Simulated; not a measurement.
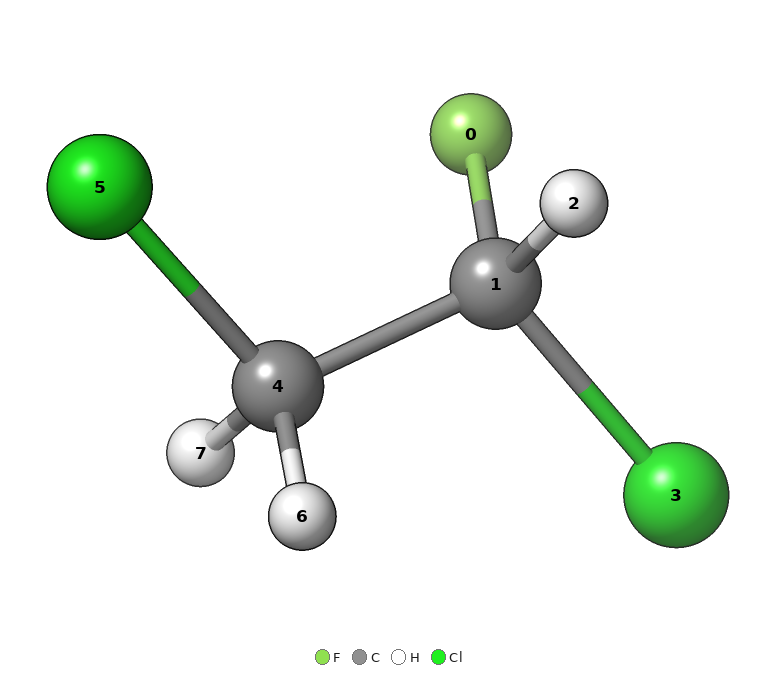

The structure as it stands in the input. Atoms are numbered from 0, in the order of the input.

Input file:

```yaml
crystal:
  periodic: [false, false, false]
  atoms:
    - {symbol: F, position_ang: [-1.006024, -0.933722, -1.073328]}
    - {symbol: C, position_ang: [0.063726, -0.680708, -0.284037]}
    - {symbol: H, position_ang: [0.972443, -0.827365, -0.868633]}
    - {symbol: Cl, position_ang: [0.096236, -1.864267, 1.044203]}
    - {symbol: C, position_ang: [-0.027684, 0.699643, 0.311249]}
    - {symbol: Cl, position_ang: [0.097614, 1.929301, -0.961078]}
    - {symbol: H, position_ang: [0.787845, 0.854965, 1.014069]}
    - {symbol: H, position_ang: [-0.984055, 0.822250, 0.817555]}
basis:
  gaussian: {orbitals: def2-TZVP}
hamiltonian: {xc: pbe0, dispersion: d4}
phonons: {temperatures: {t_min: 298.15, t_max: 900, t_step: 200}}
```

Result (its end):

```
mean field -29874.58484361 eV, -1097.8707432818 hartree, gradient 9.1e-7 eV, S^2 0.000000; 0 other end points of the search recorded, 0 dependent functions left out
the calculation of the forces begins
reference -29874.58486898 eV, -1097.8707442142 hartree; 29, 29 occupied and 156, 156 virtual orbitals, 1184 factors
Total energy: -29874.73554121 eV, -1097.8762813164 hartree
Atom 0 at    -1.006024    -0.933722    -1.073328 Å, force     0.001492     0.001665     0.000880 eV/Å
Atom 1 at     0.063726    -0.680708    -0.284037 Å, force     0.000212    -0.001727    -0.000833 eV/Å
Atom 2 at     0.972443    -0.827365    -0.868633 Å, force    -0.001314     0.000522     0.000891 eV/Å
Atom 3 at     0.096236    -1.864267     1.044203 Å, force     0.000163     0.000190     0.000171 eV/Å
Atom 4 at    -0.027684     0.699643     0.311249 Å, force    -0.001159    -0.001350    -0.001202 eV/Å
Atom 5 at     0.097614     1.929301    -0.961078 Å, force    -0.000056     0.000777    -0.000655 eV/Å
Atom 6 at     0.787845     0.854965     1.014069 Å, force     0.000769    -0.000019     0.000484 eV/Å
Atom 7 at    -0.984055     0.822250     0.817555 Å, force    -0.000107    -0.000058     0.000264 eV/Å
Dipole moment:     0.205674     0.065069     0.204968 e Å
Vibrations: 108.71 191.57 289.03 393.92 467.30 766.99 810.19 880.56 1046.57 1148.23 1205.64 1259.39 1316.74 1392.03 1458.87 3113.85 3127.14 3184.68 cm⁻¹, zero-point energy 1.373833 eV
```

Time and hardware: the PBE0-D4/def2-TZVP vibrational analysis behind this (8 atoms in its input) took 84 s (wall time) on 4 threads (processor not recorded). The program was a development build.
